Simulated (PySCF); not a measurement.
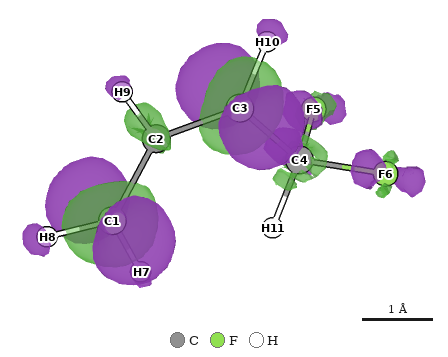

*C₄H₅F₂, doublet, SMILES `[CH2]/C=C\C(F)F`. Fukui function f⁻ = ρ(N) − ρ(N−1) at fixed geometry, surfaces at ±0.05 e/Å³ (purple positive, green negative).*

Level of theory: ωB97X/def2-SVP (PySCF), at a geometry from GFN2-xTB. No frequency check shows the geometry to be a minimum. GFN2-xTB doesn't know the spin state, so this open-shell geometry is rough.

Input script:

```python
import numpy as np
from pyscf import gto, scf, dft
from pyscf.scf import atom_ks, atom_hf
from scipy.linalg import block_diag

def solve(mol, dm0=None, hcore=None):
    mf = (dft.UKS if mol.spin else dft.RKS)(mol, xc='wb97x')
    mf.grids.level = 3
    mf = mf.density_fit(auxbasis='def2-universal-jkfit')
    mf.conv_tol, mf.max_cycle = 1e-8, 80
    if hcore is not None:
        mf.get_hcore = lambda *args: hcore
    mf.kernel(dm0)
    if not mf.converged:
        mf = mf.newton().run(mf.mo_coeff, mf.mo_occ, max_cycle=30)
    assert mf.converged, 'SCF not converged'
    return mf

mol = gto.M(atom='''
C     -2.29733    -0.01176     0.67972
C     -1.67307     0.00971    -0.53894
C     -0.31475     0.01411    -0.78359
C      0.74960    -0.00305     0.25278
F      1.56586    -1.08622     0.08953
F      1.56814     1.08067     0.12303
H     -1.75845    -0.02802     1.60946
H     -3.36993    -0.01352     0.74275
H     -2.30598     0.02488    -1.41749
H      0.05212     0.03131    -1.79782
H      0.38952    -0.01882     1.29023
''', basis='def2-svp', charge=0, spin=1, verbose=4)
mf = solve(mol)
out = dict(e0=mf.e_tot, dm0=mf.make_rdm1(), c=mf.mo_coeff, occ=mf.mo_occ, eps=mf.mo_energy)
for name, dq, spin in [('cation', 1, 0), ('anion', -1, 0)]:
    ion = mol.copy().set(charge=mol.charge + dq, spin=spin).build()
    mi = solve(ion)
    if spin and dq > 0 and mol.nao < 130:
        c, _, stable, _ = mi.stability(return_status=True)
        if not stable:
            mi = solve(ion, mi.make_rdm1(c, mi.mo_occ))
    print(name, 'vertical energy change / eV', (mi.e_tot - mf.e_tot) * 27.211386)
    out.update({'e_' + name: mi.e_tot, 'dm_' + name: mi.make_rdm1(), 's2_' + name: mi.spin_square()[0], 'eps_' + name: mi.mo_energy, 'occ_' + name: mi.mo_occ})
# spherically averaged free atoms, for the promolecule
atm = atom_ks.get_atm_nrks(mol, xc='wb97x')
pro = block_diag(*[(atm[a[0]][2] * atm[a[0]][3]) @ atm[a[0]][2].T for a in mol._atom])
np.savez('result.npz', pro=pro, **out)
```

Run with:

```sh
OMP_NUM_THREADS=1 python input.py
```

The run took 59 s on 1 thread of Arm Neoverse V2 (shared host), peak memory 0.56 GiB.

Partitions, critical points and surface values were worked out afterwards from this run's density.

Which atoms respond most to the removal of an electron?

Answer. f⁻ (Hirshfeld-condensed) is largest on C1 (0.26) and C3 (0.23); the vertical ionisation energy is 8.71 eV (to the singlet cation, which needn't be its lowest state). Condensed values hint at sites of electrophilic attack but needn't mark the atom that reacts. Shares this close don't rank the sites. Orbital relaxation makes it negative in places (0.23 e in all).
